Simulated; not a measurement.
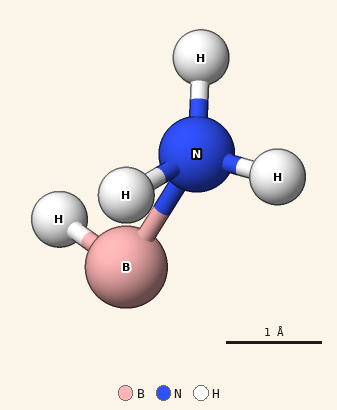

**Figure 1.** The starting structure (ball-and-stick view, seen at a tilt). Bond lengths as drawn: B–H 1.23 Å, B–N 1.54 Å and H–N 1.03 to 1.14 Å.

**Molecular dynamics, with input and output: BNH$_{4}$ (part 1 of 5)**

The run: molecular dynamics of BNH$_{4}$. Method and program: RKS PBE-D4/def2-SVP.

It belongs to a series of runs on one base structure; here: dynamics from the highest image of the converged band.

Input file:
```yaml
crystal:
  periodic: [false, false, false]
  atoms:
    - { symbol: B, position_ang: [0.211576, 0.519285, -0.129723] }
    - { symbol: "N", position_ang: [0.812143, -0.016254, 1.186737] }
    - { symbol: H, position_ang: [0.351867, -0.589105, 1.954768] }
    - { symbol: H, position_ang: [1.581102, 0.539071, 1.583004] }
    - { symbol: H, position_ang: [1.405812, -0.442308, 0.305673] }
    - { symbol: H, position_ang: [-0.899299, -0.010689, -0.212859] }
basis:
  gaussian: { orbitals: def2-SVP }
hamiltonian:
  xc: pbe
  dispersion: d4
md:
  timestep: 0.5
  n_steps: 200
  ensemble: nve
  temperature: 100.0
  initial_velocities: maxwell_boltzmann
  seed: 4057
```

Command:
```bash
dft run input.yaml --threads 1 --pin off --max-ram 2048MiB --backend cpu --events-out ev --progress --plain --runs-dir out
```

What the program printed:
```
Engine: dft, aarch64-unknown-linux-gnu
Functional definition: PBE
  parameter kappa = 0.804
  parameter beta = 0.06672455060314922
  exchange = pbe_x(kappa = kappa, mu = beta*pi^2/3)
  correlation = pbe_c(beta = beta)
558 factors; their error is unknown
mean field evaluation 1: about -2217.6754 eV, gradient 4.5e1 eV
mean field evaluation 2: about -2210.1386 eV, gradient 7.1e1 eV
mean field evaluation 4: about -2222.5869 eV, gradient 5.3e0 eV
mean field evaluation 8: about -2222.6733 eV, gradient 2.1e-1 eV
mean field evaluation 16: about -2222.6734 eV, gradient 5.7e-6 eV
mean field -2222.67338843 eV, -81.6817404426 hartree, gradient 5.7e-6 eV, S^2 0.000000; 0 other end points of the search recorded, 0 dependent functions left out
the calculation of the forces begins
reference -2222.67341630 eV, -81.6817414667 hartree; 8, 8 occupied and 40, 40 virtual orbitals, 558 factors
md step     0: t =     0.00 fs  T =   100.0 K  F+E_penalty+E_count = -2222.72533796 eV  E_kin = 0.051704 eV  conserved = -2222.67363396 eV  (25 SCF iters)
these checks for a lower state are left out or cut short: starts, cluster_reference, orbital_swaps, neighbouring_geometries, increment
558 factors; their error is unknown
mean field -2222.67253823 eV, -81.6817091984 hartree, gradient 1.7e-5 eV, S^2 0.000000; 0 other end points of the search recorded, 0 dependent functions left out
the calculation of the forces begins
reference -2222.67256600 eV, -81.6817102190 hartree; 8, 8 occupied and 40, 40 virtual orbitals, 558 factors
md step     1: t =     0.50 fs  T =    98.4 K  F+E_penalty+E_count = -2222.72448111 eV  E_kin = 0.050861 eV  conserved = -2222.67361983 eV  (29 SCF iters)
[... from here on the SCF iterations and repeated set-up lines of each step are left out, up to the last step ...]
md step     2: t =     1.00 fs  T =    93.9 K  F+E_penalty+E_count = -2222.72212199 eV  E_kin = 0.048562 eV  conserved = -2222.67355961 eV  (29 SCF iters)
md step     3: t =     1.50 fs  T =    88.5 K  F+E_penalty+E_count = -2222.71923817 eV  E_kin = 0.045762 eV  conserved = -2222.67347621 eV  (29 SCF iters)
md step     4: t =     2.00 fs  T =    84.6 K  F+E_penalty+E_count = -2222.71715820 eV  E_kin = 0.043754 eV  conserved = -2222.67340390 eV  (29 SCF iters)
md step     5: t =     2.50 fs  T =    84.4 K  F+E_penalty+E_count = -2222.71703208 eV  E_kin = 0.043660 eV  conserved = -2222.67337197 eV  (29 SCF iters)
md step     6: t =     3.00 fs  T =    89.0 K  F+E_penalty+E_count = -2222.71938334 eV  E_kin = 0.045994 eV  conserved = -2222.67338924 eV  (29 SCF iters)
md step     7: t =     3.50 fs  T =    97.7 K  F+E_penalty+E_count = -2222.72397253 eV  E_kin = 0.050532 eV  conserved = -2222.67344083 eV  (28 SCF iters)
md step     8: t =     4.00 fs  T =   109.3 K  F+E_penalty+E_count = -2222.73002234 eV  E_kin = 0.056524 eV  conserved = -2222.67349850 eV  (29 SCF iters)
md step     9: t =     4.50 fs  T =   122.1 K  F+E_penalty+E_count = -2222.73664893 eV  E_kin = 0.063112 eV  conserved = -2222.67353710 eV  (29 SCF iters)
md step    10: t =     5.00 fs  T =   134.8 K  F+E_penalty+E_count = -2222.74325564 eV  E_kin = 0.069710 eV  conserved = -2222.67354530 eV  (29 SCF iters)
md step    11: t =     5.50 fs  T =   147.4 K  F+E_penalty+E_count = -2222.74971989 eV  E_kin = 0.076193 eV  conserved = -2222.67352694 eV  (29 SCF iters)
md step    12: t =     6.00 fs  T =   160.2 K  F+E_penalty+E_count = -2222.75634491 eV  E_kin = 0.082850 eV  conserved = -2222.67349532 eV  (29 SCF iters)
md step    13: t =     6.50 fs  T =   174.4 K  F+E_penalty+E_count = -2222.76365629 eV  E_kin = 0.090190 eV  conserved = -2222.67346630 eV  (29 SCF iters)
md step    14: t =     7.00 fs  T =   190.9 K  F+E_penalty+E_count = -2222.77215274 eV  E_kin = 0.098700 eV  conserved = -2222.67345277 eV  (29 SCF iters)
md step    15: t =     7.50 fs  T =   210.1 K  F+E_penalty+E_count = -2222.78209910 eV  E_kin = 0.108637 eV  conserved = -2222.67346164 eV  (29 SCF iters)
md step    16: t =     8.00 fs  T =   231.9 K  F+E_penalty+E_count = -2222.79341306 eV  E_kin = 0.119920 eV  conserved = -2222.67349295 eV  (29 SCF iters)
md step    17: t =     8.50 fs  T =   255.5 K  F+E_penalty+E_count = -2222.80566602 eV  E_kin = 0.132127 eV  conserved = -2222.67353948 eV  (27 SCF iters)
md step    18: t =     9.00 fs  T =   279.7 K  F+E_penalty+E_count = -2222.81819813 eV  E_kin = 0.144610 eV  conserved = -2222.67358848 eV  (29 SCF iters)
md step    19: t =     9.50 fs  T =   303.1 K  F+E_penalty+E_count = -2222.83031829 eV  E_kin = 0.156693 eV  conserved = -2222.67362568 eV  (29 SCF iters)
md step    20: t =    10.00 fs  T =   324.7 K  F+E_penalty+E_count = -2222.84152424 eV  E_kin = 0.167883 eV  conserved = -2222.67364150 eV  (29 SCF iters, 3 dispersion substeps)
md step    21: t =    10.50 fs  T =   344.3 K  F+E_penalty+E_count = -2222.85164573 eV  E_kin = 0.178009 eV  conserved = -2222.67363703 eV  (29 SCF iters, 3 dispersion substeps)
md step    22: t =    11.00 fs  T =   362.0 K  F+E_penalty+E_count = -2222.86081826 eV  E_kin = 0.187192 eV  conserved = -2222.67362612 eV  (29 SCF iters, 3 dispersion substeps)
md step    23: t =    11.50 fs  T =   378.4 K  F+E_penalty+E_count = -2222.86926513 eV  E_kin = 0.195636 eV  conserved = -2222.67362889 eV  (29 SCF iters, 3 dispersion substeps)
md step    24: t =    12.00 fs  T =   393.3 K  F+E_penalty+E_count = -2222.87699018 eV  E_kin = 0.203332 eV  conserved = -2222.67365853 eV  (29 SCF iters, 3 dispersion substeps)
md step    25: t =    12.50 fs  T =   405.9 K  F+E_penalty+E_count = -2222.88357963 eV  E_kin = 0.209870 eV  conserved = -2222.67371002 eV  (29 SCF iters, 3 dispersion substeps)
md step    26: t =    13.00 fs  T =   414.9 K  F+E_penalty+E_count = -2222.88827931 eV  E_kin = 0.214519 eV  conserved = -2222.67376041 eV  (29 SCF iters, 3 dispersion substeps)
md step    27: t =    13.50 fs  T =   418.8 K  F+E_penalty+E_count = -2222.89034069 eV  E_kin = 0.216558 eV  conserved = -2222.67378233 eV  (29 SCF iters, 3 dispersion substeps)
md step    28: t =    14.00 fs  T =   417.1 K  F+E_penalty+E_count = -2222.88943686 eV  E_kin = 0.215676 eV  conserved = -2222.67376089 eV  (29 SCF iters, 3 dispersion substeps)
md step    29: t =    14.50 fs  T =   410.4 K  F+E_penalty+E_count = -2222.88589592 eV  E_kin = 0.212194 eV  conserved = -2222.67370193 eV  (29 SCF iters, 3 dispersion substeps)
md step    30: t =    15.00 fs  T =   400.4 K  F+E_penalty+E_count = -2222.88062481 eV  E_kin = 0.206998 eV  conserved = -2222.67362697 eV  (29 SCF iters, 3 dispersion substeps)
md step    31: t =    15.50 fs  T =   389.2 K  F+E_penalty+E_count = -2222.87479152 eV  E_kin = 0.201231 eV  conserved = -2222.67356044 eV  (29 SCF iters, 3 dispersion substeps)
md step    32: t =    16.00 fs  T =   379.0 K  F+E_penalty+E_count = -2222.86945226 eV  E_kin = 0.195934 eV  conserved = -2222.67351873 eV  (29 SCF iters, 3 dispersion substeps)
md step    33: t =    16.50 fs  T =   370.9 K  F+E_penalty+E_count = -2222.86529069 eV  E_kin = 0.191784 eV  conserved = -2222.67350627 eV  (29 SCF iters, 3 dispersion substeps)
md step    34: t =    17.00 fs  T =   365.6 K  F+E_penalty+E_count = -2222.86253507 eV  E_kin = 0.189017 eV  conserved = -2222.67351827 eV  (29 SCF iters, 3 dispersion substeps)
md step    35: t =    17.50 fs  T =   362.6 K  F+E_penalty+E_count = -2222.86102324 eV  E_kin = 0.187478 eV  conserved = -2222.67354525 eV  (29 SCF iters, 3 dispersion substeps)
md step    36: t =    18.00 fs  T =   361.2 K  F+E_penalty+E_count = -2222.86035087 eV  E_kin = 0.186775 eV  conserved = -2222.67357587 eV  (27 SCF iters, 3 dispersion substeps)
md step    37: t =    18.50 fs  T =   360.6 K  F+E_penalty+E_count = -2222.86005237 eV  E_kin = 0.186453 eV  conserved = -2222.67359915 eV  (29 SCF iters, 3 dispersion substeps)
md step    38: t =    19.00 fs  T =   360.1 K  F+E_penalty+E_count = -2222.85977872 eV  E_kin = 0.186173 eV  conserved = -2222.67360618 eV  (30 SCF iters, 3 dispersion substeps)
md step    39: t =    19.50 fs  T =   359.4 K  F+E_penalty+E_count = -2222.85943496 eV  E_kin = 0.185841 eV  conserved = -2222.67359398 eV  (29 SCF iters, 3 dispersion substeps)
md step    40: t =    20.00 fs  T =   359.1 K  F+E_penalty+E_count = -2222.85921962 eV  E_kin = 0.185650 eV  conserved = -2222.67356944 eV  (29 SCF iters, 3 dispersion substeps)
md step    41: t =    20.50 fs  T =   359.7 K  F+E_penalty+E_count = -2222.85951097 eV  E_kin = 0.185962 eV  conserved = -2222.67354944 eV  (29 SCF iters, 3 dispersion substeps)
md step    42: t =    21.00 fs  T =   361.8 K  F+E_penalty+E_count = -2222.86060388 eV  E_kin = 0.187050 eV  conserved = -2222.67355388 eV  (29 SCF iters, 3 dispersion substeps)
md step    43: t =    21.50 fs  T =   365.2 K  F+E_penalty+E_count = -2222.86240344 eV  E_kin = 0.188809 eV  conserved = -2222.67359462 eV  (29 SCF iters, 3 dispersion substeps)
md step    44: t =    22.00 fs  T =   368.6 K  F+E_penalty+E_count = -2222.86425292 eV  E_kin = 0.190588 eV  conserved = -2222.67366489 eV  (29 SCF iters, 3 dispersion substeps)
md step    45: t =    22.50 fs  T =   370.0 K  F+E_penalty+E_count = -2222.86504410 eV  E_kin = 0.191304 eV  conserved = -2222.67373983 eV  (30 SCF iters, 3 dispersion substeps)
md step    46: t =    23.00 fs  T =   367.1 K  F+E_penalty+E_count = -2222.86359931 eV  E_kin = 0.189811 eV  conserved = -2222.67378868 eV  (29 SCF iters, 3 dispersion substeps)
md step    47: t =    23.50 fs  T =   358.5 K  F+E_penalty+E_count = -2222.85914165 eV  E_kin = 0.185351 eV  conserved = -2222.67379103 eV  (29 SCF iters, 3 dispersion substeps)
md step    48: t =    24.00 fs  T =   344.0 K  F+E_penalty+E_count = -2222.85161009 eV  E_kin = 0.177864 eV  conserved = -2222.67374634 eV  (29 SCF iters, 3 dispersion substeps)
md step    49: t =    24.50 fs  T =   324.9 K  F+E_penalty+E_count = -2222.84167394 eV  E_kin = 0.168002 eV  conserved = -2222.67367182 eV  (29 SCF iters, 3 dispersion substeps)
md step    50: t =    25.00 fs  T =   303.4 K  F+E_penalty+E_count = -2222.83047377 eV  E_kin = 0.156882 eV  conserved = -2222.67359218 eV  (29 SCF iters, 3 dispersion substeps)
md step    51: t =    25.50 fs  T =   281.8 K  F+E_penalty+E_count = -2222.81924033 eV  E_kin = 0.145711 eV  conserved = -2222.67352896 eV  (29 SCF iters, 3 dispersion substeps)
md step    52: t =    26.00 fs  T =   262.0 K  F+E_penalty+E_count = -2222.80895503 eV  E_kin = 0.135460 eV  conserved = -2222.67349467 eV  (29 SCF iters, 3 dispersion substeps)
md step    53: t =    26.50 fs  T =   245.0 K  F+E_penalty+E_count = -2222.80014828 eV  E_kin = 0.126656 eV  conserved = -2222.67349181 eV  (30 SCF iters, 3 dispersion substeps)
md step    54: t =    27.00 fs  T =   230.8 K  F+E_penalty+E_count = -2222.79285712 eV  E_kin = 0.119343 eV  conserved = -2222.67351417 eV  (30 SCF iters, 3 dispersion substeps)
md step    55: t =    27.50 fs  T =   218.9 K  F+E_penalty+E_count = -2222.78672477 eV  E_kin = 0.113176 eV  conserved = -2222.67354862 eV  (26 SCF iters, 3 dispersion substeps)
md step    56: t =    28.00 fs  T =   208.2 K  F+E_penalty+E_count = -2222.78121210 eV  E_kin = 0.107634 eV  conserved = -2222.67357778 eV  (29 SCF iters, 3 dispersion substeps)
md step    57: t =    28.50 fs  T =   197.8 K  F+E_penalty+E_count = -2222.77587293 eV  E_kin = 0.102288 eV  conserved = -2222.67358494 eV  (29 SCF iters, 3 dispersion substeps)
md step    58: t =    29.00 fs  T =   187.7 K  F+E_penalty+E_count = -2222.77061274 eV  E_kin = 0.097052 eV  conserved = -2222.67356099 eV  (29 SCF iters, 3 dispersion substeps)
md step    59: t =    29.50 fs  T =   178.5 K  F+E_penalty+E_count = -2222.76582237 eV  E_kin = 0.092312 eV  conserved = -2222.67351086 eV  (29 SCF iters, 3 dispersion substeps)
md step    60: t =    30.00 fs  T =   171.8 K  F+E_penalty+E_count = -2222.76229108 eV  E_kin = 0.088836 eV  conserved = -2222.67345512 eV  (29 SCF iters, 3 dispersion substeps)
md step    61: t =    30.50 fs  T =   169.2 K  F+E_penalty+E_count = -2222.76088097 eV  E_kin = 0.087458 eV  conserved = -2222.67342320 eV  (29 SCF iters, 3 dispersion substeps)
md step    62: t =    31.00 fs  T =   171.4 K  F+E_penalty+E_count = -2222.76207306 eV  E_kin = 0.088634 eV  conserved = -2222.67343897 eV  (29 SCF iters, 3 dispersion substeps)
md step    63: t =    31.50 fs  T =   178.1 K  F+E_penalty+E_count = -2222.76560502 eV  E_kin = 0.092099 eV  conserved = -2222.67350639 eV  (29 SCF iters, 3 dispersion substeps)
md step    64: t =    32.00 fs  T =   187.2 K  F+E_penalty+E_count = -2222.77041621 eV  E_kin = 0.096812 eV  conserved = -2222.67360471 eV  (29 SCF iters, 3 dispersion substeps)
md step    65: t =    32.50 fs  T =   195.9 K  F+E_penalty+E_count = -2222.77496760 eV  E_kin = 0.101269 eV  conserved = -2222.67369824 eV  (29 SCF iters, 3 dispersion substeps)
md step    66: t =    33.00 fs  T =   201.2 K  F+E_penalty+E_count = -2222.77779294 eV  E_kin = 0.104039 eV  conserved = -2222.67375364 eV  (29 SCF iters, 3 dispersion substeps)
md step    67: t =    33.50 fs  T =   201.6 K  F+E_penalty+E_count = -2222.77801426 eV  E_kin = 0.104259 eV  conserved = -2222.67375534 eV  (29 SCF iters, 3 dispersion substeps)
md step    68: t =    34.00 fs  T =   197.0 K  F+E_penalty+E_count = -2222.77558912 eV  E_kin = 0.101879 eV  conserved = -2222.67371011 eV  (29 SCF iters, 3 dispersion substeps)
md step    69: t =    34.50 fs  T =   188.7 K  F+E_penalty+E_count = -2222.77121310 eV  E_kin = 0.097572 eV  conserved = -2222.67364119 eV  (29 SCF iters, 3 dispersion substeps)
md step    70: t =    35.00 fs  T =   178.7 K  F+E_penalty+E_count = -2222.76596253 eV  E_kin = 0.092386 eV  conserved = -2222.67357701 eV  (29 SCF iters, 3 dispersion substeps)
md step    71: t =    35.50 fs  T =   168.9 K  F+E_penalty+E_count = -2222.76085037 eV  E_kin = 0.087310 eV  conserved = -2222.67354016 eV  (29 SCF iters, 3 dispersion substeps)
md step    72: t =    36.00 fs  T =   160.4 K  F+E_penalty+E_count = -2222.75646961 eV  E_kin = 0.082930 eV  conserved = -2222.67353976 eV  (29 SCF iters, 3 dispersion substeps)
md step    73: t =    36.50 fs  T =   153.3 K  F+E_penalty+E_count = -2222.75284740 eV  E_kin = 0.079279 eV  conserved = -2222.67356861 eV  (26 SCF iters, 3 dispersion substeps)
md step    74: t =    37.00 fs  T =   146.9 K  F+E_penalty+E_count = -2222.74955678 eV  E_kin = 0.075951 eV  conserved = -2222.67360566 eV  (29 SCF iters, 3 dispersion substeps)
md step    75: t =    37.50 fs  T =   140.1 K  F+E_penalty+E_count = -2222.74604427 eV  E_kin = 0.072420 eV  conserved = -2222.67362428 eV  (29 SCF iters, 3 dispersion substeps)
md step    76: t =    38.00 fs  T =   132.4 K  F+E_penalty+E_count = -2222.74204199 eV  E_kin = 0.068438 eV  conserved = -2222.67360426 eV  (29 SCF iters, 3 dispersion substeps)
md step    77: t =    38.50 fs  T =   124.4 K  F+E_penalty+E_count = -2222.73787654 eV  E_kin = 0.064334 eV  conserved = -2222.67354300 eV  (29 SCF iters, 3 dispersion substeps)
md step    78: t =    39.00 fs  T =   118.1 K  F+E_penalty+E_count = -2222.73450354 eV  E_kin = 0.061043 eV  conserved = -2222.67346005 eV  (29 SCF iters, 3 dispersion substeps)
md step    79: t =    39.50 fs  T =   115.7 K  F+E_penalty+E_count = -2222.73320229 eV  E_kin = 0.059811 eV  conserved = -2222.67339081 eV  (29 SCF iters, 3 dispersion substeps)
md step    80: t =    40.00 fs  T =   119.3 K  F+E_penalty+E_count = -2222.73503200 eV  E_kin = 0.061662 eV  conserved = -2222.67337033 eV  (29 SCF iters, 3 dispersion substeps)
md step    81: t =    40.50 fs  T =   129.4 K  F+E_penalty+E_count = -2222.74029938 eV  E_kin = 0.066885 eV  conserved = -2222.67341469 eV  (29 SCF iters, 3 dispersion substeps)
md step    82: t =    41.00 fs  T =   144.7 K  F+E_penalty+E_count = -2222.74831735 eV  E_kin = 0.074806 eV  conserved = -2222.67351142 eV  (29 SCF iters, 3 dispersion substeps)
md step    83: t =    41.50 fs  T =   162.4 K  F+E_penalty+E_count = -2222.75759761 eV  E_kin = 0.083972 eV  conserved = -2222.67362559 eV  (29 SCF iters, 3 dispersion substeps)
md step    84: t =    42.00 fs  T =   179.2 K  F+E_penalty+E_count = -2222.76638448 eV  E_kin = 0.092667 eV  conserved = -2222.67371768 eV  (29 SCF iters, 3 dispersion substeps)
md step    85: t =    42.50 fs  T =   192.4 K  F+E_penalty+E_count = -2222.77325968 eV  E_kin = 0.099497 eV  conserved = -2222.67376236 eV  (29 SCF iters, 3 dispersion substeps)
md step    86: t =    43.00 fs  T =   200.7 K  F+E_penalty+E_count = -2222.77753513 eV  E_kin = 0.103778 eV  conserved = -2222.67375728 eV  (29 SCF iters, 3 dispersion substeps)
md step    87: t =    43.50 fs  T =   204.2 K  F+E_penalty+E_count = -2222.77929450 eV  E_kin = 0.105575 eV  conserved = -2222.67371965 eV  (29 SCF iters, 3 dispersion substeps)
md step    88: t =    44.00 fs  T =   204.0 K  F+E_penalty+E_count = -2222.77913195 eV  E_kin = 0.105457 eV  conserved = -2222.67367476 eV  (29 SCF iters, 3 dispersion substeps)
md step    89: t =    44.50 fs  T =   201.4 K  F+E_penalty+E_count = -2222.77776057 eV  E_kin = 0.104117 eV  conserved = -2222.67364387 eV  (29 SCF iters, 3 dispersion substeps)
md step    90: t =    45.00 fs  T =   197.4 K  F+E_penalty+E_count = -2222.77567651 eV  E_kin = 0.102039 eV  conserved = -2222.67363718 eV  (29 SCF iters, 3 dispersion substeps)
md step    91: t =    45.50 fs  T =   192.1 K  F+E_penalty+E_count = -2222.77299306 eV  E_kin = 0.099340 eV  conserved = -2222.67365269 eV  (27 SCF iters, 3 dispersion substeps)
md step    92: t =    46.00 fs  T =   185.3 K  F+E_penalty+E_count = -2222.76946783 eV  E_kin = 0.095789 eV  conserved = -2222.67367892 eV  (29 SCF iters, 3 dispersion substeps)
md step    93: t =    46.50 fs  T =   176.0 K  F+E_penalty+E_count = -2222.76468425 eV  E_kin = 0.090985 eV  conserved = -2222.67369894 eV  (29 SCF iters, 3 dispersion substeps)
md step    94: t =    47.00 fs  T =   163.7 K  F+E_penalty+E_count = -2222.75832229 eV  E_kin = 0.084627 eV  conserved = -2222.67369531 eV  (29 SCF iters, 3 dispersion substeps)
md step    95: t =    47.50 fs  T =   148.5 K  F+E_penalty+E_count = -2222.75043525 eV  E_kin = 0.076779 eV  conserved = -2222.67365629 eV  (29 SCF iters, 3 dispersion substeps)
md step    96: t =    48.00 fs  T =   131.6 K  F+E_penalty+E_count = -2222.74163331 eV  E_kin = 0.068051 eV  conserved = -2222.67358206 eV  (29 SCF iters, 3 dispersion substeps)
md step    97: t =    48.50 fs  T =   115.3 K  F+E_penalty+E_count = -2222.73307677 eV  E_kin = 0.059589 eV  conserved = -2222.67348787 eV  (30 SCF iters, 3 dispersion substeps)
md step    98: t =    49.00 fs  T =   102.2 K  F+E_penalty+E_count = -2222.72623470 eV  E_kin = 0.052834 eV  conserved = -2222.67340066 eV  (30 SCF iters, 3 dispersion substeps)
md step    99: t =    49.50 fs  T =    95.0 K  F+E_penalty+E_count = -2222.72246477 eV  E_kin = 0.049116 eV  conserved = -2222.67334879 eV  (29 SCF iters, 3 dispersion substeps)
md step   100: t =    50.00 fs  T =    95.2 K  F+E_penalty+E_count = -2222.72257353 eV  E_kin = 0.049224 eV  conserved = -2222.67334928 eV  (29 SCF iters, 3 dispersion substeps)
md step   101: t =    50.50 fs  T =   102.8 K  F+E_penalty+E_count = -2222.72655266 eV  E_kin = 0.053153 eV  conserved = -2222.67339963 eV  (29 SCF iters, 3 dispersion substeps)
md step   102: t =    51.00 fs  T =   116.3 K  F+E_penalty+E_count = -2222.73361465 eV  E_kin = 0.060135 eV  conserved = -2222.67347946 eV  (29 SCF iters, 3 dispersion substeps)
md step   103: t =    51.50 fs  T =   133.3 K  F+E_penalty+E_count = -2222.74250445 eV  E_kin = 0.068944 eV  conserved = -2222.67356079 eV  (29 SCF iters, 3 dispersion substeps)
md step   104: t =    52.00 fs  T =   151.5 K  F+E_penalty+E_count = -2222.75193212 eV  E_kin = 0.078312 eV  conserved = -2222.67362060 eV  (29 SCF iters, 3 dispersion substeps)
md step   105: t =    52.50 fs  T =   168.8 K  F+E_penalty+E_count = -2222.76093420 eV  E_kin = 0.087285 eV  conserved = -2222.67364909 eV  (29 SCF iters, 3 dispersion substeps)
md step   106: t =    53.00 fs  T =   184.5 K  F+E_penalty+E_count = -2222.76903416 eV  E_kin = 0.095384 eV  conserved = -2222.67365060 eV  (29 SCF iters, 3 dispersion substeps)
md step   107: t =    53.50 fs  T =   198.3 K  F+E_penalty+E_count = -2222.77618235 eV  E_kin = 0.102544 eV  conserved = -2222.67363884 eV  (29 SCF iters, 3 dispersion substeps)
```

The PBE-D4/def2-SVP dynamics run behind this (6 atoms in its input) took 2.6 min on one thread of Arm Neoverse V1, with a peak memory of 0.088 GiB. The host was shared, and the program was a development build.
